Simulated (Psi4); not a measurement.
**Run report: BHS, excited-state calculation**

System: BHS (hydrogen boron sulfide), SMILES B=S.
Method: TDA (PBE)/6-31G*, RKS (Psi4 1.11).

The geometry comes from this level: GFN2-xTB.

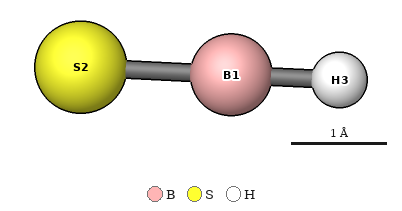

Figure 1. The structure (ball-and-stick view, seen at a tilt; atoms are numbered from 1 in the order of the input).

Key numbers:

- outcome: converged
- total energy: −423.410873 hartree
- basis functions: 34
- HOMO: −7.32 eV
- LUMO: −1.84 eV
- dipole moment: 1.37 D
- lowest excitation: 5.48 eV
- hardware: 1 thread of Intel Xeon (Granite Rapids), 16 GiB of memory available, shared host
- wall time: 4.2 s
- peak memory: 0.37 GiB

Input file (calc.dat):
```python
memory 1600 mb

molecule geom {
  0 1
  B     -0.041030    -0.016100     0.142540
  S      0.395320     0.146510    -1.379660
  H     -0.354300    -0.130410     1.237110
  symmetry c1
}

set basis 6-31G*
set puream true
set scf_type pk
set dft_radial_points 99
set dft_spherical_points 590
set save_jk true

from psi4.driver.procrouting.response.scf_response import tdscf_excitations
e_tot, wfn = energy("pbe", return_wfn=True)
states = tdscf_excitations(wfn, states=3, tda=True)
```

Run as:
```bash
psi4 -n 1 calc.dat calc.out
```

Log:
```
Psi4 1.11 release

   => Loading Basis Set <=

    Name: 6-31G*
    Role: ORBITAL
    Keyword: BASIS

         ---------------------------------------------------------
                                   SCF
                              RKS Reference
                        1 Threads,   1525 MiB Core
         ---------------------------------------------------------

  ==> Geometry <==

    Molecular point group: c1
    Full point group: Cs

    Geometry (in Angstrom), charge = 0, multiplicity = 1:

       Center              X                  Y                   Z               Mass
    ------------   -----------------  -----------------  -----------------  -----------------
         B           -1.124634950058    -0.117494310280     0.000000000000    11.009305360000
         S            0.458591394148     0.047825130837    -0.000000000000    31.972071174400
         H           -2.262959379861    -0.233708966907     0.000000000000     1.007825032230

  Running in c1 symmetry.

  Rotational constants: A = 3101957.83570  B =      0.64614  C =      0.64614 [cm^-1]
  Rotational constants: A = 92994356417.63974  B =  19370.79458  C =  19370.79055 [MHz]
  Nuclear repulsion =   32.001458659151062

  Charge       = 0
  Multiplicity = 1
  Electrons    = 22
  Nalpha       = 11
  Nbeta        = 11

  ==> Algorithm <==

  SCF Algorithm Type is PK.
  DIIS enabled.
  MOM disabled.
  Fractional occupation disabled.
  Guess Type is SAD.
  Energy threshold   = 1.00e-06
  Density threshold  = 1.00e-06
  Integral threshold = 1.00e-12

  ==> Primary Basis <==

  Basis Set: 6-31G*
    Blend: 6-31G*
    Number of shells: 16
    Number of basis functions: 34
    Number of Cartesian functions: 36
    Spherical Harmonics?: true
    Max angular momentum: 2

  ==> DFT Potential <==

   => LibXC <=

    Version 7.1.2

   => Composite Functional: PBE <=

    PBE GGA Exchange-Correlation Functional

    Deriv               =              1
    GGA                 =           TRUE
    Meta                =          FALSE

    Exchange Hybrid     =          FALSE
    MP2 Hybrid          =          FALSE

   => Exchange Functionals <=

    1.0000     XC_GGA_X_PBE

   => Correlation Functionals <=

    1.0000     XC_GGA_C_PBE

   => LibXC Density Thresholds  <==

    XC_GGA_C_PBE:  1.00E-12
    XC_GGA_X_PBE:  1.00E-15

   => Molecular Quadrature <=

    Radial Scheme          =       TREUTLER
    Pruning Scheme         =           NONE
    Nuclear Scheme         =       TREUTLER

    Blocking Scheme        =         OCTREE
    BS radius alpha        =              1
    Pruning alpha          =              1
    Radial Points          =             99
    Spherical Points       =            590
    Total Points           =         163627
    Total Blocks           =           1287
    Max Points             =            255
    Max Functions          =             34
    Weights Tolerance      =       1.00E-15

  ==> Integral Setup <==

  Using in-core PK algorithm.
   Calculation information:
      Number of atoms:                   3
      Number of AO shells:              16
      Number of primitives:             46
      Number of atomic orbitals:        36
      Number of basis functions:        34

      Integral cutoff                 1.00e-12
      Number of threads:                 1

  Performing in-core PK
  Using 354620 doubles for integral storage.
  We computed 9304 shell quartets total.
  Whereas there are 9316 unique shell quartets.

  ==> DiskJK: Disk-Based J/K Matrices <==

    J tasked:                  Yes
    K tasked:                   No
    wK tasked:                  No
    Memory [MiB]:              996
    Schwarz Cutoff:          1E-12

  Cached 100.0% of DFT collocation blocks in 0.145 [GiB].

  Minimum eigenvalue in the overlap matrix is 4.7173263492E-03.
  Reciprocal condition number of the overlap matrix is 1.2997342690E-03.
    Using symmetric orthogonalization.

  ==> Pre-Iterations <==

  SCF Guess: Superposition of Atomic Densities via on-the-fly atomic UHF (no occupation information).

   -------------------------
    Irrep   Nso     Nmo
   -------------------------
     A         34      34
   -------------------------
    Total      34      34
   -------------------------

  ==> Iterations <==

                        Total Energy        Delta E     RMS |[F,P]|

   @RKS iter SAD:  -423.13018369950726   -4.23130e+02   0.00000e+00
   @RKS iter   1:  -423.32888218642921   -1.98698e-01   9.63988e-03 DIIS/ADIIS
   @RKS iter   2:  -423.30513956147212    2.37426e-02   1.09711e-02 DIIS/ADIIS
   @RKS iter   3:  -423.37453367809098   -6.93941e-02   6.65473e-03 DIIS/ADIIS
   @RKS iter   4:  -423.41051698919608   -3.59833e-02   6.59228e-04 DIIS/ADIIS
   @RKS iter   5:  -423.41085436859265   -3.37379e-04   1.43760e-04 DIIS/ADIIS
   @RKS iter   6:  -423.41087298369962   -1.86151e-05   8.90833e-06 DIIS
   @RKS iter   7:  -423.41087306029203   -7.65924e-08   3.51005e-07 DIIS
  Energy and wave function converged.

  ==> Post-Iterations <==

   Electrons on quadrature grid:
      Ntotal   =   21.9999999451 ; deviation = -5.491e-08

    Orbital Energies [Eh]
    ---------------------

    Doubly Occupied:

       1A    -88.044362     2A     -7.674536     3A     -6.557095
       4A     -5.693227     5A     -5.692290     6A     -5.692290
       7A     -0.665578     8A     -0.435262     9A     -0.339400
      10A     -0.269066    11A     -0.269066

    Virtual:

      12A     -0.067629    13A     -0.067628    14A      0.071085
      15A      0.146506    16A      0.280476    17A      0.326758
      18A      0.326758    19A      0.343616    20A      0.424450
      21A      0.424451    22A      0.520778    23A      0.676256
      24A      0.676256    25A      0.704068    26A      0.704069
      27A      0.730189    28A      0.855731    29A      1.214595
      30A      1.214595    31A      1.224811    32A      1.434455
      33A      1.434461    34A      2.230681

    Final Occupation by Irrep:
              A
    DOCC [    11 ]
    NA   [    11 ]
    NB   [    11 ]

  @RKS Final Energy:  -423.41087306029203

   => Energetics <=

    Nuclear Repulsion Energy =             32.0014586591510621
    One-Electron Energy =                -646.9698768817949031
    Two-Electron Energy =                 221.4413324672168244
    DFT Exchange-Correlation Energy =     -29.8837873048650096
    Empirical Dispersion Energy =           0.0000000000000000
    VV10 Nonlocal Energy =                  0.0000000000000000
    Total Energy =                       -423.4108730602920332

Computation Completed

Properties will be evaluated at   0.000000,   0.000000,   0.000000 [a0]

Properties computed using the SCF density matrix

 Multipole Moments:

 ------------------------------------------------------------------------------------
     Multipole            Electronic (a.u.)      Nuclear  (a.u.)        Total (a.u.)
 ------------------------------------------------------------------------------------

 L = 1.  Multiply by 2.5417464519 to convert [e a0] to [Debye]
 Dipole X            :          0.5012751           -1.0368395           -0.5355644
 Dipole Y            :          0.0498167           -0.1057839           -0.0559672
 Dipole Z            :          0.0000000            0.0000000            0.0000000
 Magnitude           :                                                    0.5384808

 ------------------------------------------------------------------------------------

	total time  =          1 seconds =       0.02 minutes

******************************************************************************************
**********                               WARNING                                **********
**********       The names of excited state variables changed between 1.5       **********
**********     and 1.6. For a quick solution, remove the symmetry specifier     **********
**********   from the variable name. For full details, see 'Notes on Psivars'   **********
**********                        in the documentation.                         **********
******************************************************************************************

         ---------------------------------------------------------
                         TDSCF excitation energies
         ---------------------------------------------------------

  ==> Options <==

     Residual threshold  : 1.0000e-04
     Initial guess       : denominators
     Reference           : RHF
     Solver type         : TDA (Davidson)

  ==> Requested Excitations <==

      3 singlet states with A symmetry

  ==> Seeking the lowest 3 singlet states with A symmetry

                         Generalized Davidson Solver

  ==> Options <==

    Max number of iterations        = 60
    Eigenvector tolerance           = 1.0000e-04
    Max number of expansion vectors = 600

  => Iterations <=
                           Max[D[value]]     Max[|R|]   # vectors
  DavidsonSolver iter   1:   2.09529e-01  2.11396e-02     12
  DavidsonSolver iter   2:   4.25836e-04  3.58457e-04     14
  DavidsonSolver iter   3:   1.34911e-07  2.56142e-05     16      Converged

******************************************************************************************
**********                               WARNING                                **********
**********  Length-gauge rotatory strengths are **NOT** gauge-origin invariant  **********
******************************************************************************************

                                    Excitation Energy         Total Energy        Oscillator Strength             Rotatory Strength
     #   Sym: GS->ES (Trans)        au              eV              au          au (length)    au (velocity)    au (length)    au (velocity)
    ---- -------------------- --------------- --------------- --------------- --------------- --------------- --------------- ---------------
     1        A->A (1 A)       0.20144         5.48140        -423.20944       0.0000          0.0000          0.0000          0.0000
     2        A->A (1 A)       0.20910         5.68999        -423.20177       0.0000          0.0000          0.0000          0.0000
     3        A->A (1 A)       0.20910         5.68999        -423.20177       0.0000          0.0000          0.0000          0.0000

Contributing excitations
Only contributions with abs(coeff) > 1.00e-01 will be printed:

Excited State    1 (1 A):   0.20144 au   226.19 nm f = 0.0000
  Sums of squares: Xssq =  1.000000e+00
     10a  ->  12a    -0.707131 (50.003%)
     11a  ->  13a     0.707082 (49.997%)

Excited State    2 (1 A):   0.20910 au   217.90 nm f = 0.0000
  Sums of squares: Xssq =  1.000000e+00
     10a  ->  13a    -0.706930 (49.975%)
     11a  ->  12a     0.706934 (49.976%)

Excited State    3 (1 A):   0.20910 au   217.90 nm f = 0.0000
  Sums of squares: Xssq =  1.000000e+00
     10a  ->  12a    -0.706908 (49.972%)
     11a  ->  13a    -0.706957 (49.979%)

******************************************************************************************
**********                               WARNING                                **********
**********       The names of excited state variables changed between 1.5       **********
**********     and 1.6. For a quick solution, remove the symmetry specifier     **********
**********   from the variable name. For full details, see 'Notes on Psivars'   **********
**********                        in the documentation.                         **********
******************************************************************************************

    Psi4 run time: 0:00:03.20
```

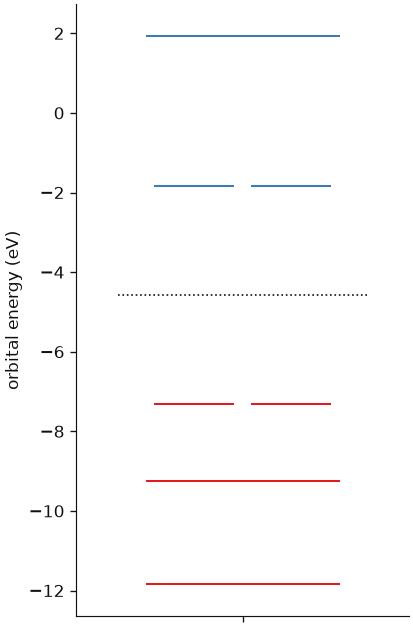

Figure 2. Orbital energies near the frontier; the dotted line parts filled from empty levels, and levels within 0.02 eV of each other stand side by side. Highest filled −7.32 eV, lowest empty −1.84 eV, 5.48 eV apart.
